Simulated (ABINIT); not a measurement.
**Phonon calculation of BeB (part 1 of 2)**

- system: BeB (P6/mmm, 2 atoms in the cell)
- method: Kohn-Sham DFT of a periodic cell, PBE with D3(BJ), SG15 NC PBE v1.2, no spin polarisation (ABINIT 10.8.3)

The structure was built on a prototype by a generator; it need not be a known phase.

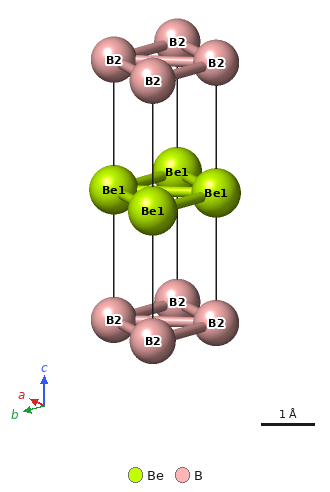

**Figure 1.** The input geometry (ball-and-stick view of the cell of the calculation, seen at an oblique angle; atoms are numbered from 1 in the order of the input). An atom can appear more than once, as a periodic image. Near neighbours in the periodic cell (some may lie outside the picture): Be has 6 Be at 1.96 Å; B has 6 B at 1.96 Å.

The input
```
# Datasets
ndtset 2

# Pseudopotentials
pp_dirpath "./"
pseudos "Be_ONCV_PBE-1.2.upf, B_ONCV_PBE-1.2.upf"

# Structure
acell 1.96139 1.9613844111 5.06949 Angstrom
rprim
     1.0000000000     0.0000000000     0.0000000000
    -0.4999988755     0.8660260530     0.0000000000
     0.0000000000     0.0000000000     1.0000000000
ntypat 2
znucl 4 5
natom 2
typat 1 2
xred
            0.0            0.0            1/2
            0.0            0.0            0.0

# Plane-wave basis
ecut 26.0

# k points
ngkpt 12 12 4
nshiftk 1
shiftk 0.0 0.0 0.5

# Exchange and correlation
ixc 11
vdw_xc 7

# Bands and occupations
nband 12
occopt 3
tsmear 0.05 eV

# SCF cycle
nstep 80

# Output
prteig 0
prtebands 0
prtwf 0
prtden 0
prtpot 0

# Dataset 1: ground state
kptopt1 1
tolvrs1 1.0e-15
prtwf1 1
tolwfr1 1.0e-14
nbdbuf1 4
nline1 6

# Dataset 2: response at q = 0 to atomic displacements
rfphon2 1
rfatpol2 1 2
rfdir2 1 1 1
getwfk2 1
kptopt2 2
nqpt2 1
qpt2 0.0 0.0 0.0
tolvrs2 1.0e-7
```

File mrgddb.in
```
merged_DDB
BeB
2
runo_DS1_DDB
runo_DS2_DDB
```

File anaddb.abi
```
ddb_filepath "merged_DDB"
output_file "anaddb.abo"
outdata_prefix "ana"
asr 1
chneut 0
dipdip 0
dieflag 0
enunit 0
eivec 1
nph1l 1
qph1l 0.0 0.0 0.0 1.0
```

Hardware: 1 thread of Intel Xeon (Granite Rapids), 64 GiB of memory available, shared host.

Launched with:
```bash
abinit run.abi > log 2>&1
mrgddb < mrgddb.in > mrgddb.log 2>&1
anaddb anaddb.abi > anaddb.log 2>&1
```

The program's output
```
.Version 10.8.3 of ABINIT
 DATASET    1 : space group P6/m m m (#191); Bravais hP (primitive hexag.)
================================================================================
 Values of the parameters that define the memory need for DATASET  1.
     intxc =       0    ionmov =       0      iscf =       7    lmnmax =       4
     lnmax =       4     mgfft =      45  mpssoang =       2    mqgrid =    3001
     natom =       2  nloc_mem =       1    nspden =       1   nspinor =       1
    nsppol =       1      nsym =      24    n1xccc =       0    ntypat =       2
    occopt =       3   xclevel =       2
       mpw =         742          nfft =       14580          nkpt =          38
================================================================================
================================================================================

 DATASET    2 : space group P6/m m m (#191); Bravais hP (primitive hexag.)
================================================================================
 Values of the parameters that define the memory need for DATASET  2 (RF).
     intxc =       0      iscf =       7    lmnmax =       4     lnmax =       4
     mgfft =      45  mpssoang =       2    mqgrid =    3001     natom =       2
  nloc_mem =       1    nspden =       1   nspinor =       1    nsppol =       1
      nsym =      24    n1xccc =       0    ntypat =       2    occopt =       3
   xclevel =       2
      nfft =       14580          nkpt =         288
================================================================================
================================================================================

--------------------------------------------------------------------------------
------------- Echo of variables that govern the present computation ------------
--------------------------------------------------------------------------------
 -outvars: echo values of preprocessed input variables --------
            acell      3.7064893697E+00  3.7064893697E+00  9.5799476980E+00 Bohr
              amu      9.01218200E+00  1.08110000E+01
             ecut      2.60000000E+01 Hartree
           getwfk1          0
           getwfk2          1
              ixc          11
           jdtset        1    2
                       outvar_i_n : Printing only first  50 k-points.
           kptopt1          1
           kptopt2          2
         kptrlatt       12    0    0      0   12    0      0    0    4
          kptrlen      3.83197908E+01
            natom           2
            nband1         12
            nband2         12
           nbdbuf1          4
           nbdbuf2          2
           ndtset           2
            ngfft          18      18      45
             nkpt1         38
             nkpt2        288
            nline1          6
            nline2          4
             nqpt1          0
             nqpt2          1
            nstep          80
             nsym          24
           ntypat           2
                       prtocc : prtvol=0, do not print more k-points.
           occopt           3
        optdriver1          0
        optdriver2          1
           prtden           0
        prtebands           0
           prteig           0
            prtwf1          1
            prtwf2          0
           rfphon1          0
           rfphon2          1
            rprim      1.0000000000E+00 -3.1169405814E-06  0.0000000000E+00
                      -4.9999730065E-01  8.6602696225E-01  0.0000000000E+00
                       0.0000000000E+00  0.0000000000E+00  1.0000000000E+00
           shiftk      0.00000000E+00  0.00000000E+00  5.00000000E-01
          spgroup         191
           tolvrs1     1.00000000E-15
           tolvrs2     1.00000000E-07
           tolwfr1     1.00000000E-14
           tolwfr2     0.00000000E+00
           tsmear      1.83746611E-03 Hartree
            typat      1  2
           vdw_xc           7
                       outvars : Printing only first  50 k-points.
           xangst      0.0000000000E+00  0.0000000000E+00  2.5347450000E+00
                       0.0000000000E+00  0.0000000000E+00  0.0000000000E+00
            xcart      0.0000000000E+00  0.0000000000E+00  4.7899738490E+00
                       0.0000000000E+00  0.0000000000E+00  0.0000000000E+00
             xred      0.0000000000E+00  0.0000000000E+00  5.0000000000E-01
                       0.0000000000E+00  0.0000000000E+00  0.0000000000E+00
            znucl        4.00000    5.00000

================================================================================

 chkinp: Checking input parameters for consistency, jdtset=   1.

 chkinp: Checking input parameters for consistency, jdtset=   2.

================================================================================
== DATASET  1 ==================================================================

--- !DatasetInfo
iteration_state: {dtset: 1, }
dimensions: {natom: 2, nkpt: 38, mband: 12, nsppol: 1, nspinor: 1, nspden: 1, mpw: 742, }
cutoff_energies: {ecut:  26.0, pawecutdg:  -1.0, }
electrons: {nelect:   7.00000000E+00, charge:   0.00000000E+00, occopt:   3.00000000E+00, tsmear:   1.83746611E-03, }
meta: {optdriver: 0, ionmov: 0, optcell: 0, iscf: 7, paral_kgb: 0, }
...

 Exchange-correlation functional for the present dataset will be:
  GGA: Perdew-Burke-Ernzerhof functional - ixc=11
  J.P.Perdew, K.Burke, M.Ernzerhof, PRL 77, 3865 (1996)

 Real(R)+Recip(G) space primitive vectors, cartesian coordinates (Bohr,Bohr^-1):
 R(1)=  3.7064894 -0.0000116  0.0000000  G(1)=  0.2697976  0.1557666  0.0000000
 R(2)= -1.8532347  3.2099197  0.0000000  G(2)=  0.0000010  0.3115348  0.0000000
 R(3)=  0.0000000  0.0000000  9.5799477  G(3)=  0.0000000  0.0000000  0.1043847
 Unit cell volume ucvol=  1.1397754E+02 bohr^3
 Angles (23,13,12)=  9.00000000E+01  9.00000000E+01  1.20000000E+02 degrees

 getcut: wavevector=  0.0000  0.0000  0.0000  ngfft=  18  18  45
         ecut(hartree)=     26.000   => boxcut(ratio)=   2.00096

--- Pseudopotential description ------------------------------------------------
- pspini: atom type   1  psp file is ./Be_ONCV_PBE-1.2.upf
   4.00000   4.00000  150105                  znucl, zion, pspdat
12 -101130 1 -1 602                           pspcod,pspxc,lmax,lloc,mmax
     nproj     2     2

- pspini: atom type   2  psp file is ./B_ONCV_PBE-1.2.upf
   5.00000   3.00000  150105                  znucl, zion, pspdat
12 -101130 1 -1 602                           pspcod,pspxc,lmax,lloc,mmax
     nproj     2     2

   9.51339485E+01                                ecore*ucvol(ha*bohr**3)
--------------------------------------------------------------------------------

================================================================================

--- !BeginCycle
iteration_state: {dtset: 1, }
solver: {iscf: 7, nstep: 80, nline: 6, wfoptalg: 0, }
tolerances: {tolwfr: 1.00E-14, tolvrs: 1.00E-15, }
...

     iter   Etot(hartree)      deltaE(h)  residm     vres2
 ETOT  1  -16.004536968651    -1.600E+01 4.020E-02 5.658E+02
 ETOT  2  -16.050770982065    -4.623E-02 4.062E-06 2.526E+02
 ETOT  3  -16.078925212629    -2.815E-02 9.410E-04 1.355E+00
 ETOT  4  -16.079089125511    -1.639E-04 1.285E-05 1.072E-01
 ETOT  5  -16.079102204648    -1.308E-05 4.327E-07 1.391E-03
 ETOT  6  -16.079102361425    -1.568E-07 6.983E-09 3.225E-05
 ETOT  7  -16.079102365203    -3.778E-09 1.277E-10 9.878E-08
 ETOT  8  -16.079102365216    -1.269E-11 5.670E-13 6.691E-10
 ETOT  9  -16.079102365216    -1.350E-13 8.475E-15 2.123E-12
 ETOT 10  -16.079102365216     8.882E-14 8.288E-15 1.317E-15
 ETOT 11  -16.079102365216    -6.750E-14 8.300E-15 7.645E-18

 At SCF step   11  max residual=  8.30E-15 < tolwfr=  1.00E-14 AND vres2   =  7.64E-18 < tolvrs=  1.00E-15 =>converged.

 Cartesian components of stress tensor (hartree/bohr^3)
  sigma(1 1)=  1.30510671E-05  sigma(3 2)=  0.00000000E+00
  sigma(2 2)=  1.30510671E-05  sigma(3 1)=  0.00000000E+00
  sigma(3 3)=  2.97292211E-04  sigma(2 1)=  0.00000000E+00

--- !ResultsGS
iteration_state: {dtset: 1, }
comment   : Summary of ground state results
lattice_vectors:
- [  3.7064894,  -0.0000116,   0.0000000, ]
- [ -1.8532347,   3.2099197,   0.0000000, ]
- [  0.0000000,   0.0000000,   9.5799477, ]
lattice_lengths: [   3.70649,    3.70649,    9.57995, ]
lattice_angles: [ 90.000,  90.000, 120.000, ] # degrees, (23, 13, 12)
lattice_volume:   1.1397754E+02
convergence: {deltae: -6.750E-14, res2:  7.645E-18, residm:  8.300E-15, diffor: null, }
etotal    :  -1.60791024E+01
entropy   :   0.00000000E+00
fermie    :   1.72144700E-01
cartesian_stress_tensor: # hartree/bohr^3
- [  1.30510671E-05,   0.00000000E+00,   0.00000000E+00, ]
- [  0.00000000E+00,   1.30510671E-05,   0.00000000E+00, ]
- [  0.00000000E+00,   0.00000000E+00,   2.97292211E-04, ]
pressure_GPa:  -3.1715E+00
xred      :
- [  0.0000E+00,   0.0000E+00,   5.0000E-01, Be]
- [  0.0000E+00,   0.0000E+00,   0.0000E+00,  B]
cartesian_forces: # hartree/bohr
- [ -0.00000000E+00,  -0.00000000E+00,  -0.00000000E+00, ]
- [ -0.00000000E+00,  -0.00000000E+00,  -0.00000000E+00, ]
force_length_stats: {min:   0.00000000E+00, max:   0.00000000E+00, mean:   0.00000000E+00, }
...

 Integrated electronic density in atomic spheres:
 ------------------------------------------------
 Atom  Sphere_radius  Integrated_density
    1        2.00000          3.42465238
    2        2.00000          2.35249720
================================================================================

 ----iterations are completed or convergence reached----

 Mean square residual over all n,k,spin=   13.508E-16; max=  83.002E-16
 reduced coordinates (array xred) for    2 atoms
       0.000000000000      0.000000000000      0.500000000000
       0.000000000000      0.000000000000      0.000000000000
 rms dE/dt=  0.0000E+00; max dE/dt=  0.0000E+00; dE/dt below (all hartree)
    1       0.000000000000      0.000000000000      0.000000000000
    2       0.000000000000      0.000000000000      0.000000000000

 cartesian coordinates (angstrom) at end:
    1      0.00000000000000     0.00000000000000     2.53474500000000
    2      0.00000000000000     0.00000000000000     0.00000000000000

 cartesian forces (hartree/bohr) at end:
    1     -0.00000000000000    -0.00000000000000    -0.00000000000000
    2     -0.00000000000000    -0.00000000000000    -0.00000000000000
 frms,max,avg= 0.0000000E+00 0.0000000E+00   0.000E+00  0.000E+00  0.000E+00 h/b

 cartesian forces (eV/Angstrom) at end:
    1     -0.00000000000000    -0.00000000000000    -0.00000000000000
    2     -0.00000000000000    -0.00000000000000    -0.00000000000000
 frms,max,avg= 0.0000000E+00 0.0000000E+00   0.000E+00  0.000E+00  0.000E+00 e/A
 length scales=  3.706489369675  3.706489369675  9.579947698028 bohr
              =  1.961389705556  1.961389705556  5.069490000000 angstroms
 Fermi (or HOMO) energy (hartree) =   0.17214   Average Vxc (hartree)=  -0.40518
 Eigenvalues (hartree) for nkpt=  38  k points:
 kpt#   1, nband= 12, wtk=  0.00347, kpt=  0.0000  0.0000  0.1250 (reduced coord)
  -3.46003   -0.34094   -0.11412   -0.03693    0.29745    0.65126    0.80227    0.80227
   1.16034    1.16034    1.18599    1.49602
      occupation numbers for kpt#   1
   2.00000    2.00000    2.00000    2.00000    0.00000    0.00000    0.00000    0.00000
   0.00000    0.00000    0.00000    0.00000
 prteigrs : prtvol=0 or 1, do not print more k-points.

--- !EnergyTerms
iteration_state     : {dtset: 1, }
comment             : Components of total free energy in Hartree
kinetic             :  7.99803880305744E+00
hartree             :  2.05985838100621E+00
xc                  : -3.14919665465937E+00
Ewald energy        : -8.72545647901178E+00
psp_core            :  8.34672749073699E-01
local_psp           : -1.99142706208027E+00
non_local_psp       : -1.30872196196827E+01
VdWaals_dft_d       : -1.81167382332603E-02
internal            : -1.60788466205301E+01
'-kT*entropy'       : -2.55744685895323E-04
total_energy        : -1.60791023652160E+01
total_energy_eV     : -4.37534664948558E+02
band_energy         : -7.04275228455106E+00
...

 Cartesian components of stress tensor (hartree/bohr^3)
  sigma(1 1)=  1.30510671E-05  sigma(3 2)=  0.00000000E+00
  sigma(2 2)=  1.30510671E-05  sigma(3 1)=  0.00000000E+00
  sigma(3 3)=  2.97292211E-04  sigma(2 1)=  0.00000000E+00

-Cartesian components of stress tensor (GPa)         [Pressure= -3.1715E+00 GPa]
- sigma(1 1)=  3.83975650E-01  sigma(3 2)=  0.00000000E+00
- sigma(2 2)=  3.83975650E-01  sigma(3 1)=  0.00000000E+00
- sigma(3 3)=  8.74663883E+00  sigma(2 1)=  0.00000000E+00

================================================================================
== DATASET  2 ==================================================================

--- !DatasetInfo
iteration_state: {dtset: 2, }
dimensions: {natom: 2, nkpt: 288, mband: 12, nsppol: 1, nspinor: 1, nspden: 1, mpw: 742, }
cutoff_energies: {ecut:  26.0, pawecutdg:  -1.0, }
electrons: {nelect:   7.00000000E+00, charge:   0.00000000E+00, occopt:   3.00000000E+00, tsmear:   1.83746611E-03, }
meta: {optdriver: 1, rfphon: 1, }
...
```

Run time: the PBE+D3(BJ) phonon run behind this took 20 s of wall time on one thread of Intel Xeon 6975P-C (Granite Rapids). The machine was shared with other jobs.
